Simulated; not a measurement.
# Puckered GeSe bilayer from above and from the side

Puckered GeSe bilayer; a = 4.254 Å and b = 3.948 Å in the plane. Cell and atoms were relaxed with PBE with D3(BJ) dispersion.

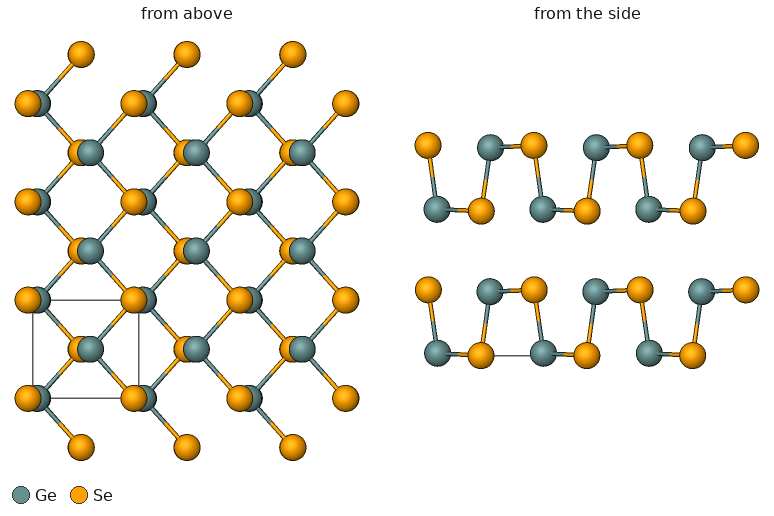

Two layers lie on one another. The gap between them, from the highest nuclei of one to the lowest of the next, measures 3.16 Å, and no bonds cross it. The closest atoms on its two sides are 3.26 Å apart. Each Ge has three Se neighbours, 2.57–2.66 Å away.

Run time: 7.9 min on 4 threads of Intel Xeon at 2.50GHz (Skylake/Cascade Lake), shared host (cell relaxation, PBE-D3(BJ), GeSe, 8 atoms, k-mesh 8×8×1, cutoff 420 eV).
